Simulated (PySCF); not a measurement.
NMR shielding calculation of C₁₇H₉N₃

The run: NMR shielding calculation of C₁₇H₉N₃, SMILES C1=Cc2cc3cncc4c5cnccc5nc(c2=C1)c34. Method and program: GIAO PBE0/pcSseg-1 NMR shielding, non-relativistic, gas phase (PySCF 2.14.0).

The geometry comes from this level: GFN2-xTB. Figures and captions count atoms from 1; the log counts them from 0 in places.

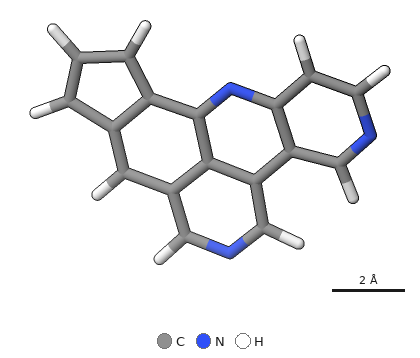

*The structure (stick view, seen at a tilt).*

Bond lengths as drawn: C–C 1.35 to 1.46 Å, C–H 1.07 to 1.08 Å and C–N 1.31 to 1.35 Å.

## Input file
```
{"job": {"kind": "nmr", "xc": "PBE0", "basis": "pcSseg-1", "pop": false}, "charge": 0, "multiplicity": 1}
C      3.591156     2.402036    -0.389312
C      3.978212     1.113464    -0.544588
C      2.800097     0.277488    -0.420040
C      2.632216    -1.061158    -0.490324
C      1.317377    -1.619560    -0.324968
C      1.070450    -2.987637    -0.387527
N     -0.132958    -3.525932    -0.238002
C     -1.162323    -2.741491    -0.017516
C     -1.069956    -1.338870     0.071211
C     -2.170217    -0.444739     0.309293
C     -3.507255    -0.828764     0.490803
N     -4.487641     0.013850     0.706382
C     -4.213269     1.319540     0.758816
C     -2.951239     1.833956     0.598897
C     -1.885132     0.946058     0.366400
N     -0.647446     1.464623     0.209680
C      0.360134     0.661120    -0.007343
C      1.681003     1.178577    -0.177667
C      2.170120     2.455070    -0.161312
C      0.208117    -0.772398    -0.088282
H      4.222849     3.270785    -0.425404
H      4.969946     0.746611    -0.728094
H      3.455515    -1.738580    -0.668189
H      1.875542    -3.689339    -0.566853
H     -2.110933    -3.247368     0.094774
H     -3.792758    -1.872397     0.459046
H     -5.065422     1.961689     0.939008
H     -2.744821     2.890676     0.643539
H      1.596692     3.349462    -0.005911
```

The first line tells a small driver script what to run in PySCF; the rest is the geometry in Å.

Run on 1 CPU thread, shared host.

Launch command:
```bash
OMP_NUM_THREADS=1 python <driver script> task.json out
```

## What the program printed
```
start: PBE on a coarse grid of 25804 points
cycle   1  E = -816.1028882088  dE =  3.773e+00  |g| = 6.941e-01  |ddm| = 6.685e+00
cycle   2  E = -815.6908768246  dE =  4.120e-01  |g| = 1.344e+00  |ddm| = 3.643e+00
cycle   3  E = -816.0979504932  dE = -4.071e-01  |g| = 6.135e-01  |ddm| = 2.496e+00
cycle   4  E = -816.2283273147  dE = -1.304e-01  |g| = 1.619e-01  |ddm| = 1.018e+00
cycle   5  E = -816.2317992533  dE = -3.472e-03  |g| = 1.171e-01  |ddm| = 3.054e-01
cycle   6  E = -816.2352792480  dE = -3.480e-03  |g| = 4.358e-02  |ddm| = 2.304e-01
cycle   7  E = -816.2357806265  dE = -5.014e-04  |g| = 1.409e-02  |ddm| = 7.048e-02
cycle   8  E = -816.2358214093  dE = -4.078e-05  |g| = 7.024e-03  |ddm| = 2.652e-02
final grid: 244238 points
cycle   9  E = -816.4186278551  dE = -1.189e-02  |g| = 5.102e-02  |ddm| = 7.265e-01
cycle  10  E = -816.4184126205  dE =  2.152e-04  |g| = 5.704e-02  |ddm| = 1.488e-01
cycle  11  E = -816.4191673817  dE = -7.548e-04  |g| = 2.456e-02  |ddm| = 1.205e-01
cycle  12  E = -816.4193207545  dE = -1.534e-04  |g| = 3.639e-03  |ddm| = 3.433e-02
cycle  13  E = -816.4193227983  dE = -2.044e-06  |g| = 2.344e-03  |ddm| = 6.704e-03
cycle  14  E = -816.4193225962  dE =  2.020e-07  |g| = 6.244e-04  |ddm| = 3.759e-03
cycle  15  E = -816.4193249644  dE = -2.368e-06  |g| = 2.961e-04  |ddm| = 1.053e-03
cycle  16  E = -816.4193246620  dE =  3.024e-07  |g| = 8.584e-05  |ddm| = 5.236e-04
converged SCF energy = -816.4193246620

GIAO shielding tensors (ppm)
atom      isotropic    diamagn.    paramagn.     s11        s22        s33       span
  0 C       45.680     259.212    -213.532    -52.296     41.459    147.877    200.173
  1 C       53.833     245.685    -191.851    -44.516     61.188    144.828    189.344
  2 C       35.016     256.741    -221.724    -51.875     16.938    139.986    191.861
  3 C       47.184     248.498    -201.313    -40.418     29.246    152.726    193.144
  4 C       56.686     261.252    -204.566    -24.630     17.284    177.405    202.035
  5 C       31.837     246.650    -214.813    -61.959     23.874    133.596    195.554
  6 N      -98.587     332.281    -430.868   -429.333   -173.430    307.002    736.335
  7 C       31.034     246.635    -215.600    -70.318     17.395    146.026    216.344
  8 C       57.754     252.809    -195.055    -29.733     11.462    191.533    221.266
  9 C       69.317     263.932    -194.614     -5.681     23.115    190.518    196.200
 10 C       35.918     245.435    -209.518    -65.300     26.493    146.560    211.860
 11 N      -91.504     335.036    -426.540   -418.371   -165.634    309.493    727.865
 12 C       31.149     252.954    -221.805    -79.729     29.096    144.078    223.807
 13 C       57.300     253.500    -196.200    -40.163     54.142    157.919    198.081
 14 C       32.111     250.873    -218.763    -51.689    -16.621    164.642    216.331
 15 N      -81.434     337.294    -418.728   -406.084   -112.012    273.793    679.877
 16 C       31.305     247.676    -216.371    -54.857      1.474    147.299    202.157
 17 C       52.043     255.458    -203.415    -31.666     46.191    141.603    173.269
 18 C       42.756     242.874    -200.118    -42.558     23.899    146.927    189.486
 19 C       62.049     260.034    -197.985    -23.435     16.585    192.997    216.432
 20 H       24.725      29.265      -4.539     23.261     24.231     26.684      3.423
 21 H       24.941      30.346      -5.405     23.143     24.953     26.726      3.584
 22 H       23.996      33.411      -9.415     20.458     23.983     27.547      7.089
 23 H       22.496      30.531      -8.034     17.657     22.170     27.662     10.006
 24 H       21.336      32.149     -10.813     14.751     22.105     27.151     12.400
 25 H       21.347      31.769     -10.421     14.489     22.128     27.425     12.936
 26 H       22.253      27.134      -4.881     17.563     22.371     26.824      9.262
 27 H       23.348      32.646      -9.298     19.071     23.121     27.852      8.781
 28 H       23.451      33.767     -10.316     20.405     23.070     26.878      6.473
```

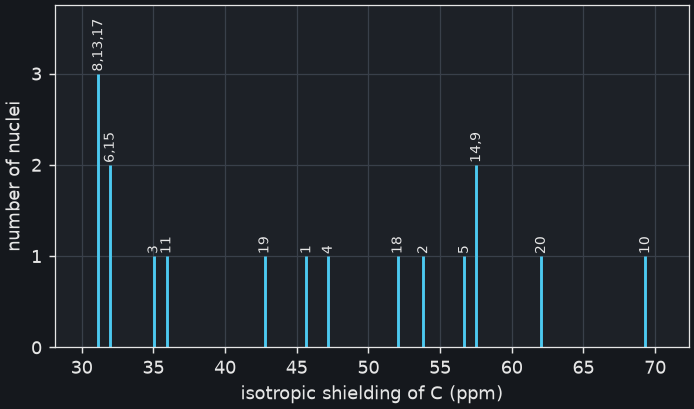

*Isotropic shieldings of the carbon nuclei in this fixed geometry, labelled by atom number; shielding grows to the right, so chemical shift grows to the left.*

The least shielded is C8 (31.0 ppm), the most shielded C10 (69.3 ppm).

## Summary

- outcome: converged
- total energy: −816.419325 hartree
- HOMO: −6.44 eV
- LUMO: −3.52 eV
- dipole moment: 3.11 D
- isotropic shielding, C: 31.0 to 69.3 ppm
- isotropic shielding, N: −98.6 to −81.4 ppm
- isotropic shielding, H: 21.3 to 24.9 ppm
- wall time: 81 s
- peak memory: 0.88 GiB

Hardware used: one thread of Arm Neoverse V1. The machine was shared with other jobs.
